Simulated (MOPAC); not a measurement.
# Single-point calculation, with input and output: Si2H5O

The run: single-point calculation of Si2H5O, multiplicity 2. Method and program: AM1, ROHF (MOPAC 23.2.5).

The geometry was optimised with AM1.

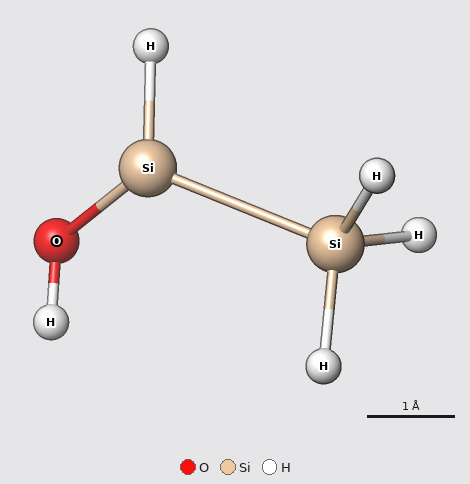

*The structure (ball-and-stick view, seen at a tilt).*

### Input file (job.mop)
```
AM1 RHF OPEN(1,1) DOUBLET 1SCF AUX(PRECISION=6) T=10M THREADS=1
H5OSi2, AM1

O     -1.017283 +1     1.063634 +1    -1.819718 +1
Si     0.107570 +1     1.070388 +1    -0.474396 +1
Si     0.345524 +1    -0.821181 +1     1.010426 +1
H     -1.873727 +1     0.714162 +1    -1.597261 +1
H      1.378783 +1     1.586054 +1    -0.967187 +1
H      1.142293 +1    -0.383922 +1     2.162713 +1
H      1.023885 +1    -1.937743 +1     0.341409 +1
H     -0.979756 +1    -1.258722 +1     1.463098 +1
```

Run as:
```bash
mopac job.mop
```

### The program's output
```
MOPAC v23.2.5
AM1 CALCULATION RESULTS

 *  AM1        - The AM1 Hamiltonian to be used
 *  DOUBLET    - SPIN STATE DEFINED AS A DOUBLET
 *  RHF        - RESTRICTED HARTREE-FOCK CALCULATION
 *  OPEN(M,N)  - THERE ARE 1 ELECTRONS IN 1 LEVELS
 *  1SCF       - DO 1 SCF AND THEN STOP
 *  THREADS=1  - MULTI-THREADING NOT USED
 *  AUX        - OUTPUT AUXILIARY INFORMATION
AM1 RHF OPEN(1,1) DOUBLET 1SCF AUX(PRECISION=6) T=10M THREADS=1
 H5OSi2, AM1

   ATOM   CHEMICAL          X               Y               Z
  NUMBER   SYMBOL      (ANGSTROMS)     (ANGSTROMS)     (ANGSTROMS)

     1       O         -1.01728300  *   1.06363400  *  -1.81971800  *
     2      Si          0.10757000  *   1.07038800  *  -0.47439600  *
     3      Si          0.34552400  *  -0.82118100  *   1.01042600  *
     4       H         -1.87372700  *   0.71416200  *  -1.59726100  *
     5       H          1.37878300  *   1.58605400  *  -0.96718700  *
     6       H          1.14229300  *  -0.38392200  *   2.16271300  *
     7       H          1.02388500  *  -1.93774300  *   0.34140900  *
     8       H         -0.97975600  *  -1.25872200  *   1.46309800  *

          CARTESIAN COORDINATES

    NO.       ATOM           X           Y           Z

     1         O         -1.0173      1.0636     -1.8197
     2        Si          0.1076      1.0704     -0.4744
     3        Si          0.3455     -0.8212      1.0104
     4         H         -1.8737      0.7142     -1.5973
     5         H          1.3788      1.5861     -0.9672
     6         H          1.1423     -0.3839      2.1627
     7         H          1.0239     -1.9377      0.3414
     8         H         -0.9798     -1.2587      1.4631

           Empirical Formula: H5 O Si2  =     8 atoms

      MOLECULAR POINT GROUP   :   C1

 DOUBLET STATE CALCULATION

      THERE ARE    9 DOUBLY FILLED LEVELS

      RHF CALCULATION, NO. OF DOUBLY OCCUPIED LEVELS = 9

                       NO. OF SINGLY OCCUPIED LEVELS =    1

 -------------------------------------------------------------------------------
 AM1 RHF OPEN(1,1) DOUBLET 1SCF AUX(PRECISION=6) T=10M THREADS=1
 H5OSi2, AM1

     1SCF WAS SPECIFIED, SO BFGS WAS NOT USED
     SCF FIELD WAS ACHIEVED

                              AM1 CALCULATION

          FINAL HEAT OF FORMATION =        -34.01722 KCAL/MOL =    -142.32805 KJ/MOL

          COSMO AREA              =        126.12 SQUARE ANGSTROMS
          COSMO VOLUME            =        118.22 CUBIC ANGSTROMS

          IONIZATION POTENTIAL    =          8.503470 EV          STATE:   1 DOUBLET A
          HOMO (SOMO) LUMO (EV)   =      -10.520 ( -4.758) -0.919
          NO. OF FILLED LEVELS    =          9
          AND NO. OF OPEN LEVELS  =          1
          MOLECULAR WEIGHT        =         77.2099         POINT GROUP:  C1

          MOLECULAR DIMENSIONS (Angstroms)

            Atom       Atom       Distance
            H     6    H     4     4.94364
            H     8    H     5     4.29852
           Si     2    H     7     2.21026

          SCF CALCULATIONS        =          1

          WALL-CLOCK TIME         =      0.012 SECONDS
          COMPUTATION TIME        =      0.011 SECONDS

   ATOM   CHEMICAL          X               Y               Z
  NUMBER   SYMBOL      (ANGSTROMS)     (ANGSTROMS)     (ANGSTROMS)

     1       O         -1.01728300  *   1.06363400  *  -1.81971800  *
     2      Si          0.10757000  *   1.07038800  *  -0.47439600  *
     3      Si          0.34552400  *  -0.82118100  *   1.01042600  *
     4       H         -1.87372700  *   0.71416200  *  -1.59726100  *
     5       H          1.37878300  *   1.58605400  *  -0.96718700  *
     6       H          1.14229300  *  -0.38392200  *   2.16271300  *
     7       H          1.02388500  *  -1.93774300  *   0.34140900  *
     8       H         -0.97975600  *  -1.25872200  *   1.46309800  *

                             CARTESIAN COORDINATES

   1    O       -1.017283000     1.063634000    -1.819718000
   2   Si        0.107570000     1.070388000    -0.474396000
   3   Si        0.345524000    -0.821181000     1.010426000
   4    H       -1.873727000     0.714162000    -1.597261000
   5    H        1.378783000     1.586054000    -0.967187000
   6    H        1.142293000    -0.383922000     2.162713000
   7    H        1.023885000    -1.937743000     0.341409000
   8    H       -0.979756000    -1.258722000     1.463098000

           Empirical Formula: H5 O Si2  =     8 atoms

      MOLECULAR POINT GROUP   :   C1

                  EIGENVALUES
 -36.07827 -18.29554 -15.77872 -14.57148 -13.60900 -13.41309 -12.48958 -12.32973
 -10.52038  -4.75756  -0.91890   1.01510   1.40054   1.48974   1.76813   2.09706
   5.41262

              NET ATOMIC CHARGES AND DIPOLE CONTRIBUTIONS

  ATOM NO.   TYPE          CHARGE      No. of ELECS.   s-Pop       p-Pop
    1          O          -0.500371        6.5004     1.85696     4.64341
    2         Si           0.486694        3.5133     0.98027     2.53303
    3         Si           0.248765        3.7512     0.91382     2.83741
    4          H           0.220541        0.7795     0.77946
    5          H          -0.132064        1.1321     1.13206
    6          H          -0.102987        1.1030     1.10299
    7          H          -0.107510        1.1075     1.10751
    8          H          -0.113068        1.1131     1.11307
 DIPOLE           X         Y         Z       TOTAL
 POINT-CHG.    -0.312     0.589     1.353     1.508
 HYBRID        -0.392    -0.989    -0.599     1.221
 SUM           -0.703    -0.400     0.754     1.106

          ATOMIC ORBITAL ELECTRON POPULATIONS

     Atom    s        px        py        pz
    1  O   1.85696   1.30114   1.80573   1.53654
    2 Si   0.98027   0.77868   0.85598   0.89837
    3 Si   0.91382   0.90156   0.96602   0.96982
    4  H   0.77946
    5  H   1.13206
    6  H   1.10299
    7  H   1.10751
    8  H   1.11307

 *                    *
 * JOB ENDED NORMALLY *
 *                    *

 TOTAL JOB TIME:             0.02 SECONDS

 == MOPAC DONE ==
```

### Summary

```tsv
quantity	value
outcome	converged
heat of formation	−34.02 kcal/mol
basis functions	17
dipole moment	1.11 D
hardware	1 thread of AMD EPYC (Zen 3), 192 GiB of memory available, shared host
peak memory	0.067 GiB
```

### Notes

MOPAC's energies along a path are heats of formation.
